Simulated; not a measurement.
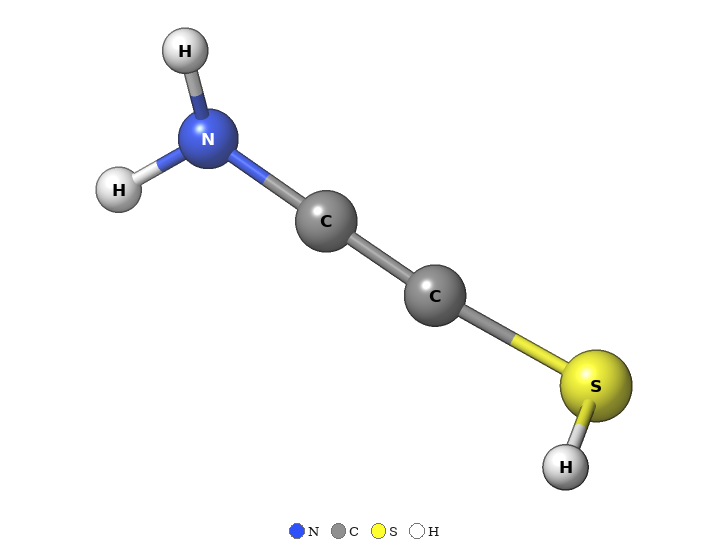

The geometry was computed by an optimisation with PBE0-D4/def2-TZVP. No frequency run is at hand to confirm it as a minimum. Method: RKS r2SCAN-D4/def2-TZVPP.

Q: Estimate the dispersion correction.

A: −2.8 kJ/mol.

Time and hardware: the r2SCAN-D4/def2-TZVPP run behind this (7 atoms in its input) took 3.2 s of wall time on 2 threads of Arm Neoverse V2. The host was shared, and the program was a development build.
